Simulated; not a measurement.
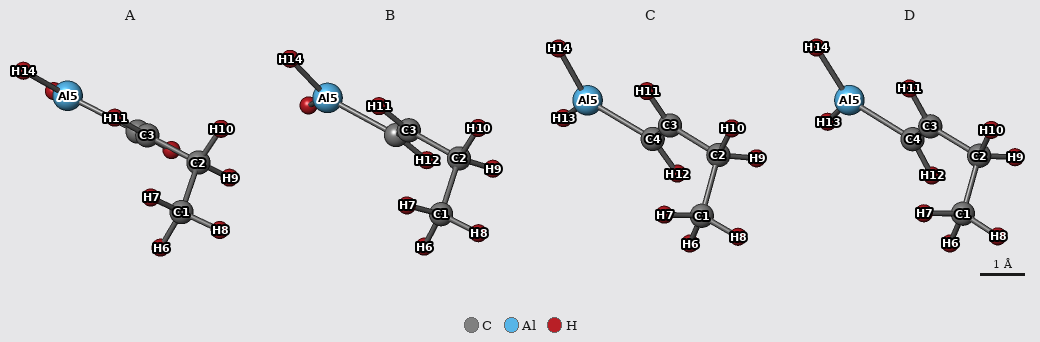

4 geometries from one relaxation of C$_{4}$H$_{9}$Al (coarse preliminary run), in shuffled order. A ball-and-stick model, seen from a free direction.

The start comes from a force field.

Level of theory: RKS PBE-D4/def2-SVP. (force threshold 0.03 eV/Å; at most 200 steps)

Put them in the order of the run, from the start to the converged end.

Answer. D, C, B, A. They are steps 0, 4, 10, 17, at +0.389 eV, +0.066 eV, +0.022 eV relative to the last. The largest move after the best rigid fit is that of H12, 0.85 Å. By element the largest moves are H 0.85 Å, C 0.33 Å, Al 0.12 Å. Near-neighbour distances that change, for instance: C1–C2 1.459 → 1.537 Å, C1–H6 1.156 → 1.109 Å, C4–H12 1.065 → 1.110 Å, C3–C4 1.402 → 1.360 Å. Among the angles between lasting bonds that change: C2–C3–H11 119.5° → 114.2°, C4–Al5–H14 120.8° → 117.1°, C2–C3–C4 123.1° → 126.8°. Among other motions, groups turn about C2–C3 by about 50°. After 16 accepted moves (17 points after the start) the energy has fallen by 0.389 eV. The largest force component goes from 2.7 to 0.02 eV/Å. The line search rejected the trial step at point 5 of the run, counted from 0. Cost: 24 s on 4 threads of Arm Neoverse V1 (shared host).
